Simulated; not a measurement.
# PtTe₂: zone-centre modes as displacements

A single layer of PtTe₂ with a hexagonal cell, 3.1 Å from its lowest to its highest nuclei. Drawn is one of the zone-centre modes. The arrows give direction and relative size of each atom's displacement. Modes computed with PBE by linear response (a plane-wave cutoff of 420 eV and 12 × 12 × 1 k-points).

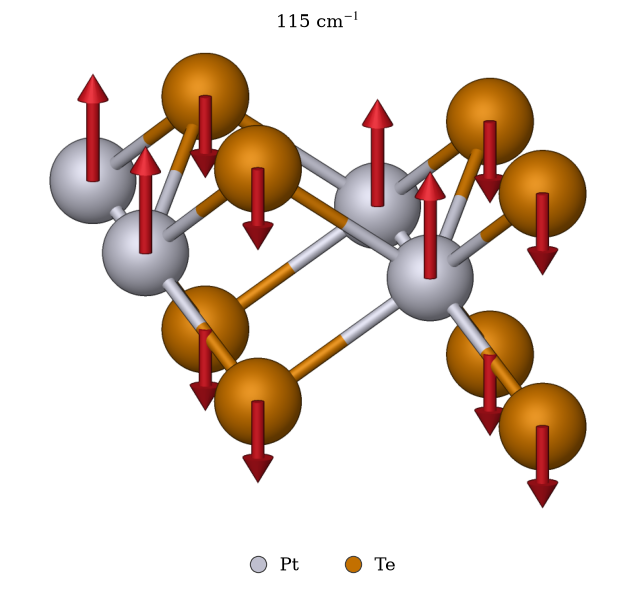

The mode at 115 cm⁻¹: Pt has 57 % of the kinetic energy.

Measured cost: 2.7 min on 4 threads of Arm Neoverse V1, shared host (DFPT phonons, PBE, Te2Pt, 3 atoms, k-mesh 12×12×1, cutoff 420 eV).
